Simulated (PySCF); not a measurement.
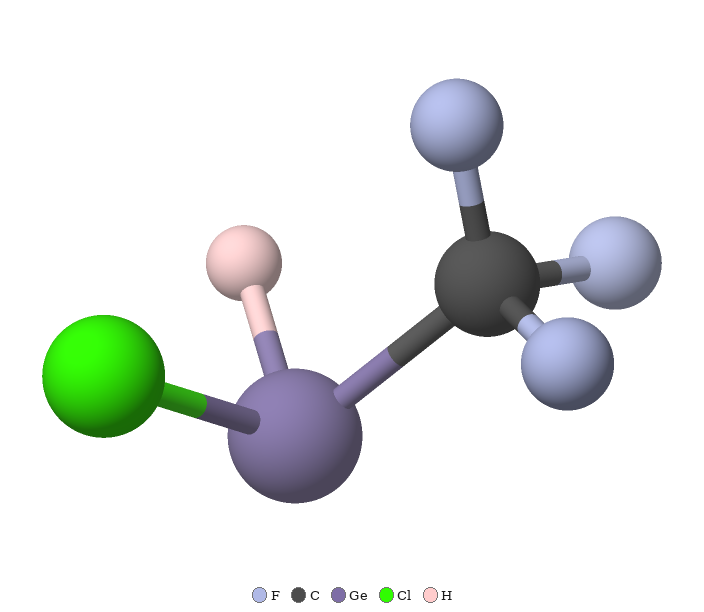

The species has charge −1 and is a spin singlet. The computed structure is the end point of a GFN2-xTB optimisation. No frequency run is at hand to confirm it as a minimum. Properties computed with PBE0/def2-SVPD, gas phase (PySCF 2.14.0).

Predict the main results.

The species is CHClF₃Ge⁻ (`F[C](F)(F)[GeH-][Cl]`).
- HOMO energy (Kohn–Sham orbital): −1.73 eV
- mean static polarisability: 80.2 bohr³

The geometry is semi-empirical. Around Ge such bond lengths and angles can be off by a tenth of an ångström or more and by several degrees, and values that hang on the shape move with them.

Cost: the TDDFT PBE0/def2-SVPD run behind this (7 atoms in its input) needed 18 s (wall time) on one thread of Arm Neoverse V1, with a peak memory of 0.69 GiB. The host was shared with other jobs.
